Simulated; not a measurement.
# Geometry relaxation of BClF2

BClF2, SMILES FB(F)Cl, computed with PBE/6-31G*, RKS.

The geometry comes from this level: PBE0-D4/def2-TZVP. Figures and captions count atoms from 1; the log counts them from 0 in places.

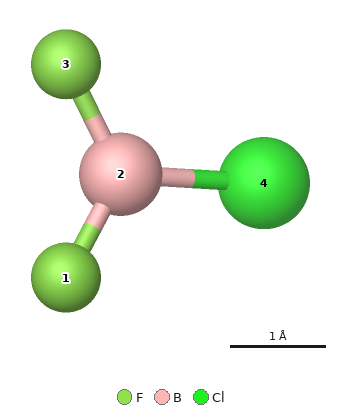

Fig. 1: The input geometry (ball-and-stick view, seen at a tilt; atoms are numbered from 1 in the order of the input). Bond lengths as drawn: B–Cl 1.74 Å and B–F 1.31 Å.

**Input file**
```yaml
crystal:
  periodic: [false, false, false]
  atoms:
    - {symbol: F, position_ang: [-0.173700, -1.254300, -0.546300]}
    - {symbol: B, position_ang: [-0.067100, -0.041300, -0.062000]}
    - {symbol: F, position_ang: [-1.011600, 0.830100, -0.317700]}
    - {symbol: Cl, position_ang: [1.307900, 0.405300, 0.905700]}
basis:
  gaussian:
    orbitals: "6-31G*"
    final_grid: {core_spheres: 5, valence_spheres: 4, degree: 17}
hamiltonian:
  xc: pbe
relax:
  f_tol: 0.002
```

Command:
```bash
dft run run.yaml --threads 1 --pin off --max-ram 3480MiB --events-out events.jsonl --progress --plain --runs-dir runs
```

**Output**
```
The last accepted step is kept in runs//last_step.txt (removed where the run ends without a failure and the disk answers)
Functional definition: PBE
  name "PBE"
  parameter kappa = 0.804
  parameter beta = 0.06672455060314922
  exchange = pbe_x(kappa = kappa, mu = beta*pi^2/3)
  correlation = pbe_c(beta = beta)
620 factors; their error is unknown
mean field evaluation 1: about -18623.4442 eV, gradient 3.3e1 eV
mean field evaluation 2: about -18620.0496 eV, gradient 5.9e1 eV
mean field evaluation 4: about -18625.0163 eV, gradient 7.1e-1 eV
mean field evaluation 8: about -18624.9764 eV, gradient 1.2e-2 eV
mean field -18624.97637357 eV, -684.4552572664 hartree, gradient 6.8e-5 eV, S^2 0.000000; 0 other end points of the search recorded, 0 dependent functions left out
the calculation of the forces begins
reference -18624.97640504 eV, -684.4552584229 hartree; 20, 20 occupied and 44, 44 virtual orbitals, 620 factors
relax step   1: F+E_penalty+E_count = -18624.97637357 eV  Δ(F+E_penalty+E_count) = +0.000e0 eV  max|allowed force component| = 7.869e-1 eV/Å  Δτ_max = 0.0000 Å  (24 SCF iters, accepted)
these checks for a lower state are left out or cut short: starts, cluster_reference, orbital_swaps, neighbouring_geometries, increment
620 factors; their error is unknown
mean field evaluation 16: about -18625.0328 eV, gradient 2.1e-3 eV
mean field -18624.99167733 eV, -684.4558196690 hartree, gradient 2.5e-5 eV, S^2 0.000000; 0 other end points of the search recorded, 0 dependent functions left out
the calculation of the forces begins
reference -18624.99170888 eV, -684.4558208287 hartree; 20, 20 occupied and 44, 44 virtual orbitals, 620 factors
relax step   2: F+E_penalty+E_count = -18624.99167733 eV  Δ(F+E_penalty+E_count) = -1.530e-2 eV  max|allowed force component| = 2.823e-1 eV/Å  Δτ_max = 0.0103 Å  (29 SCF iters, accepted)
these checks for a lower state are left out or cut short: starts, cluster_reference, orbital_swaps, neighbouring_geometries, increment
620 factors; their error is unknown
mean field -18624.97658788 eV, -684.4552651421 hartree, gradient 9.9e-6 eV, S^2 0.000000; 0 other end points of the search recorded, 0 dependent functions left out
the calculation of the forces begins
reference -18624.97661974 eV, -684.4552663128 hartree; 20, 20 occupied and 44, 44 virtual orbitals, 620 factors
relax step   3: F+E_penalty+E_count = -18624.97658788 eV  Δ(F+E_penalty+E_count) = +1.509e-2 eV  max|allowed force component| = 5.806e-1 eV/Å  Δτ_max = 0.0432 Å  (28 SCF iters, rejected (line search))
these checks for a lower state are left out or cut short: starts, cluster_reference, orbital_swaps, neighbouring_geometries, increment
620 factors; their error is unknown
mean field evaluation 32: about -18624.9946 eV, gradient 4.4e-5 eV
mean field -18624.99462025 eV, -684.4559278192 hartree, gradient 2.6e-5 eV, S^2 0.000000; 0 other end points of the search recorded, 0 dependent functions left out
the calculation of the forces begins
reference -18624.99465190 eV, -684.4559289824 hartree; 20, 20 occupied and 44, 44 virtual orbitals, 620 factors
relax step   4: F+E_penalty+E_count = -18624.99462025 eV  Δ(F+E_penalty+E_count) = -2.943e-3 eV  max|allowed force component| = 4.458e-3 eV/Å  Δτ_max = 0.0073 Å  (29 SCF iters, accepted)
these checks for a lower state are left out or cut short: starts, cluster_reference, orbital_swaps, neighbouring_geometries, increment
620 factors; their error is unknown
mean field -18624.99462169 eV, -684.4559278722 hartree, gradient 3.3e-5 eV, S^2 0.000000; 0 other end points of the search recorded, 0 dependent functions left out
the calculation of the forces begins
reference -18624.99465334 eV, -684.4559290353 hartree; 20, 20 occupied and 44, 44 virtual orbitals, 620 factors
relax step   5: F+E_penalty+E_count = -18624.99462169 eV  Δ(F+E_penalty+E_count) = -1.442e-6 eV  max|allowed force component| = 1.152e-4 eV/Å  Δτ_max = 0.0002 Å  (18 SCF iters, accepted)
```

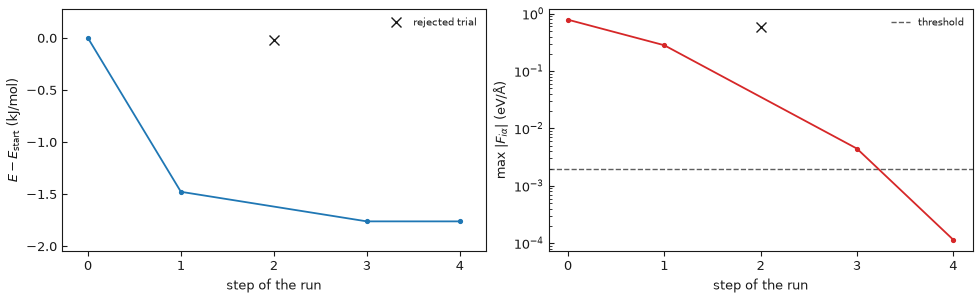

Fig. 2: Progress of the relaxation, step by step (the first geometry is step 0 here and step 1 in the log).

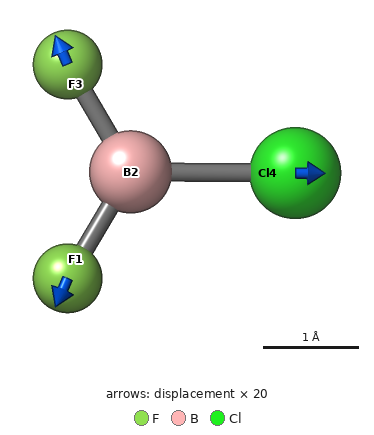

Fig. 3: The starting structure with the displacements as blue arrows, magnified 20 times (ball-and-stick view, seen on its broad side). The two geometries are laid on each other by the best rigid fit. The largest moves after the best rigid fit, 0.017 Å, are those of F1 and F3. By element the largest moves are F 0.017 Å, Cl 0.016 Å, B 0.003 Å. Among the contacts that change: B2–Cl4 1.740 → 1.759 Å, B2–F3 1.310 → 1.326 Å. The energy falls by 1.76 kJ/mol in 4 geometry steps. The largest force component goes from 0.79 to 0.00012 eV/Å. The line search rejected the trial step at point 2 (counted from 0) and went back. (Atoms are counted from 1 in the order of the input.)

```
620 factors; their error is unknown
mean field -18624.99462169 eV, -684.4559278722 hartree, gradient 3.3e-5 eV, S^2 0.000000; 1 other end points of the search recorded, 0 dependent functions left out
the calculation of the forces begins
reference -18624.99465334 eV, -684.4559290353 hartree; 20, 20 occupied and 44, 44 virtual orbitals, 620 factors
Total energy: -18624.99465334 eV, -684.4559290353 hartree
Atom 0 at    -0.173167    -1.270460    -0.551596 Å, force     0.000111    -0.000063     0.000043 eV/Å
Atom 1 at    -0.069417    -0.042105    -0.063702 Å, force    -0.000091    -0.000034    -0.000062 eV/Å
Atom 2 at    -1.022752     0.842881    -0.319853 Å, force     0.000041     0.000115     0.000063 eV/Å
Atom 3 at     1.320837     0.409485     0.914850 Å, force    -0.000061    -0.000018    -0.000043 eV/Å
Dipole moment:    -0.035689    -0.011593    -0.025121 e Å
```

**Trajectory as extended XYZ (Å, eV, eV/Å), 5 frames, from step=1 to step=5**
```
4
Properties=species:S:1:pos:R:3:forces:R:3 step=1 energy=-18624.97637
F    -0.1737   -1.2543   -0.5463   -0.0274  -0.7869  -0.2892
B    -0.0671   -0.0413   -0.0620    0.1781   0.0508   0.1222
F    -1.0116    0.8301   -0.3177   -0.5864   0.5947  -0.1398
Cl    1.3079    0.4053    0.9057    0.4356   0.1415   0.3068
4
Properties=species:S:1:pos:R:3:forces:R:3 step=2 energy=-18624.99168
F    -0.1738   -1.2641   -0.5493    0.0008  -0.2823  -0.1038
B    -0.0670   -0.0412   -0.0631    0.0007  -0.0049   0.0158
F    -1.0187    0.8375   -0.3189   -0.2031   0.2211  -0.0494
Cl    1.3150    0.4076    0.9110    0.2017   0.0661   0.1374
4
Properties=species:S:1:pos:R:3:forces:R:3 step=3 energy=-18624.97659 accepted=F
F    -0.1663   -1.2662   -0.5645   -0.0972   0.0026   0.2258
B    -0.0891   -0.0539   -0.0283    0.2373   0.1588  -0.5806
F    -1.0159    0.8470   -0.3328   -0.0516  -0.1104   0.2134
Cl    1.3268    0.4129    0.9054   -0.0885  -0.0510   0.1415
4
Properties=species:S:1:pos:R:3:forces:R:3 step=4 energy=-18624.99462
F    -0.1730   -1.2706   -0.5516   -0.0018   0.0036   0.0002
B    -0.0696   -0.0422   -0.0638    0.0045   0.0015   0.0031
F    -1.0228    0.8431   -0.3198    0.0012  -0.0039  -0.0006
Cl    1.3209    0.4095    0.9149   -0.0038  -0.0013  -0.0027
4
Properties=species:S:1:pos:R:3:forces:R:3 step=5 energy=-18624.99462
F    -0.1732   -1.2705   -0.5516    0.0001  -0.0001   0.0000
B    -0.0694   -0.0421   -0.0637   -0.0001   0.0000  -0.0001
F    -1.0228    0.8429   -0.3199    0.0000   0.0001   0.0001
Cl    1.3208    0.4095    0.9149   -0.0001   0.0000   0.0000
```

**Results in brief**

- outcome: converged
- total energy: −684.455929 hartree
- basis functions: 64
- largest force: 0.000 eV/Å
- SCF solution under orbital rotations: stable
- dipole moment: 0.22 D
- hardware: 1 thread of Arm Neoverse V1, 24 GiB of memory available, shared host
- wall time: 4.2 s
- peak memory: 0.1 GiB
